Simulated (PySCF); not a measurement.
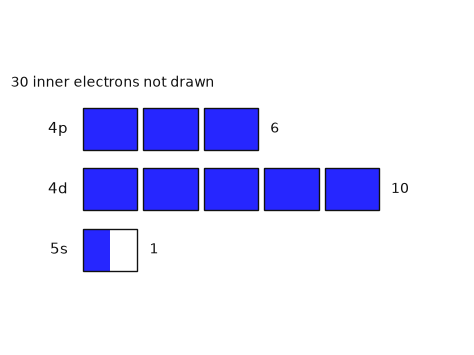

**Figure 1.** The outer shells of the nominal configuration: a box for each of the 2l + 1 orbitals, shaded by the share of the shell that is filled, with the electron count at the right.

## In²⁺: atomic calculation

- system: In²⁺, configuration 1s2 2s2 2p6 3s2 3p6 3d10 4s2 4p6 4d10 5s1, multiplicity 2.
- method: unrestricted HF, x2c-SVPall, non-relativistic, point nucleus (PySCF)

### Outcome

- outcome: converged
- total energy: −5620.9680 hartree
- kinetic energy: 6666.7108 hartree
- −E/T (1 by the virial theorem at the basis-set limit): 0.8431
- ⟨S²⟩: 0.750
- SCF iterations: 1
- hardware: 1 thread of Intel Xeon @ 2.90GHz, 15 GiB of memory available, shared host

### What is odd here

The input is odd on purpose: basis contracted for another Hamiltonian. The program ran to the end. Its numbers are those of this setting; this run alone doesn't show how far the oddity moves them. Relativity is left out, which matters for an atom this heavy.

### The input
```python
from pyscf import gto, scf, dft, mp, cc
import basis_set_exchange as bse
mol = gto.M(atom="In 0 0 0", charge=2, spin=1, symmetry="D2h",
            basis=gto.basis.parse(bse.get_basis("x2c-SVPall", elements=["In"], fmt="nwchem", header=False)))
mf = scf.UHF(mol)
mf.irrep_nelec = {'Ag': (9, 8), 'B1g': (2, 2), 'B2g': (2, 2), 'B3g': (2, 2), 'B1u': (3, 3), 'B2u': (3, 3), 'B3u': (3, 3)}
mf.kernel()
```

The script is an equivalent of what the driver set up; the driver started from orbitals of its own, so the log can be shorter than this script's would be, and it computed the properties (radii, ⟨L²⟩, response) afterwards. It held the occupations shell by shell, which the script's counts by irreducible representation don't always enforce.

Launched within a batch (the task file carries these settings):
```bash
OMP_NUM_THREADS=1 python <driver script> TASK.json OUT
```

### Log (extracts)
```
damping factor = 0
level_shift factor = 0
DIIS = <class 'pyscf.scf.diis.CDIIS'>
diis_start_cycle = 1
diis_space = 10
diis_damp = 0
SCF conv_tol = 1e-09
SCF conv_tol_grad = None
number electrons alpha = 24  beta = 23
cycle= 1 E= -5620.96798617327  delta_E= -1.36e-10  |g|= 3.07e-06  |ddm|= 5.53e-05
converged SCF energy = -5620.96798617327  <S^2> = 0.7503295  2S+1 = 2.0003295
```

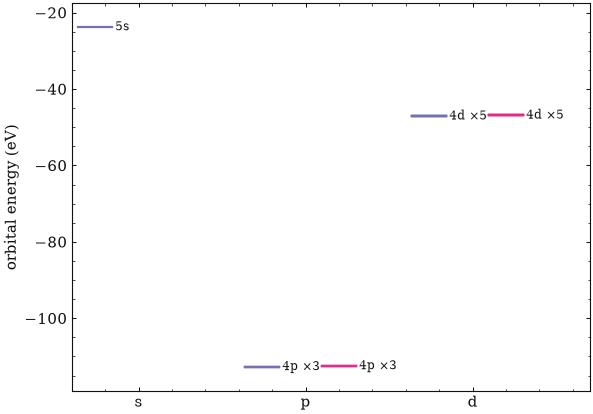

**Figure 2.** Orbital energies of the mean field, from the top down to −112.8 eV, by angular momentum, α spin at the left of each column and β at the right; ×n counts the orbitals under one label. The highest filled orbital is 5s α at −23.8 eV, the lowest empty one s β at −14.8 eV.

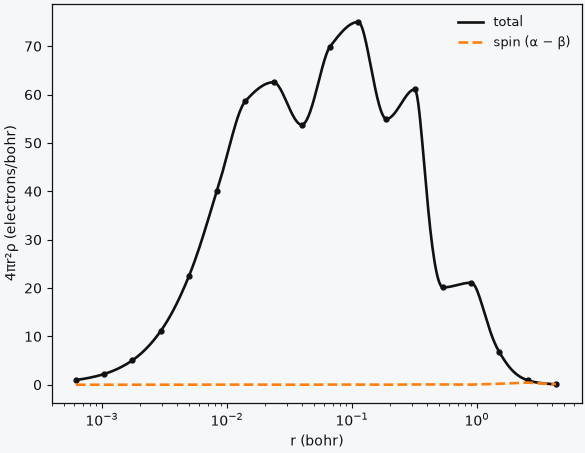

**Figure 3.** Spherically averaged radial density 4πr²ρ of the mean field and its spin part; markers are the stored points, which are sparse, and the line is a monotone interpolation between them. The largest stored value is 75.0 electrons/bohr at r = 0.11 bohr. Root-mean-square radii of the shells: 3p 0.378, 3s 0.401, 4s 0.970, 4p 1.00, 4d 1.26, 5s 2.85 bohr.

The PySCF run behind this took 0.08 s (wall time) on one thread of Intel Xeon Platinum 8375C. The machine was shared, so the time is rough. Work shared with other runs, such as the integrals, isn't counted.
